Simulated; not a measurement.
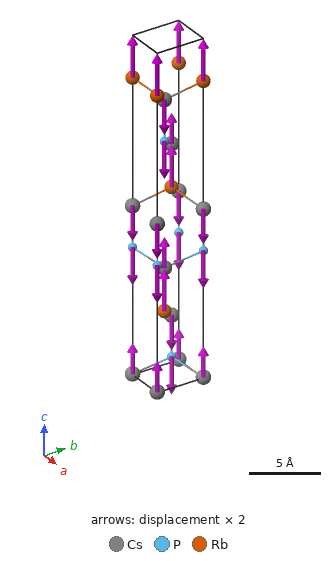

A relaxation of a crystal of Cs2RbP (built on the Ga2AsP-160 type type). The starting structure is drawn; purple arrows show the displacements (the part carried along by the change of the cell is left out), 2 times their true length.

The picture is a ball-and-stick view of the conventional cell (3 times the calculation's cell), seen slightly off an axis. Lengths and directions refer to the drawn axes.

Theory: DFT, PBEsol, plane waves, PAW. Set-up: plane-wave cutoff 420 eV; k-point mesh 6 × 6 × 6; occupations fermi dirac; smearing width 0.03 eV; no spin polarisation; cell and atoms relaxed; force threshold 0.01 eV/Å; at most 120 steps.

What did the optimiser do to the structure, and how much energy did it gain?

Answer. Over 14 accepted moves (16 points after the start) the energy falls by 612 meV per atom. Largest force component: 1.2 eV/Å at the start, 0.0077 eV/Å at the end. Pressure: 3.68 GPa at the start and 0.00 GPa at the end. At 2 points the geometry stayed and the basis and grid were re-selected for the new cell (energy shift of 1.6 meV per atom at most each time). The largest move relative to the cell is that of the Rb atom, 1.55 Å along +c. Largest moves by element: Rb 1.55 Å, P 1.39 Å, Cs 1.30 Å. Cell: a = b 5.115 → 5.274 Å (+3.1 %), c 25.057 → 29.581 Å (+18.1 %). Volume +25.5 %. Some distances before and after: Cs–Rb 3.154 → 5.157 Å, P–Rb 5.113 → 3.632 Å, Cs–P 3.070 → 3.719 Å, Cs–P 3.112 → 3.342 Å. Bonds break, among them: Cs–Rb (3.15 → 5.16 Å). Bond angles that change, for instance: Cs–P–Cs 108.4° → 65.7°, P–Cs–Rb 108.4° → 65.7°, Cs–P–Cs 110.5° → 104.2°. The space group stays R3m (No. 160). The run took 2.9 min on 2 threads of Arm Neoverse N1, with other jobs on the host, peak memory 0.51 GiB.
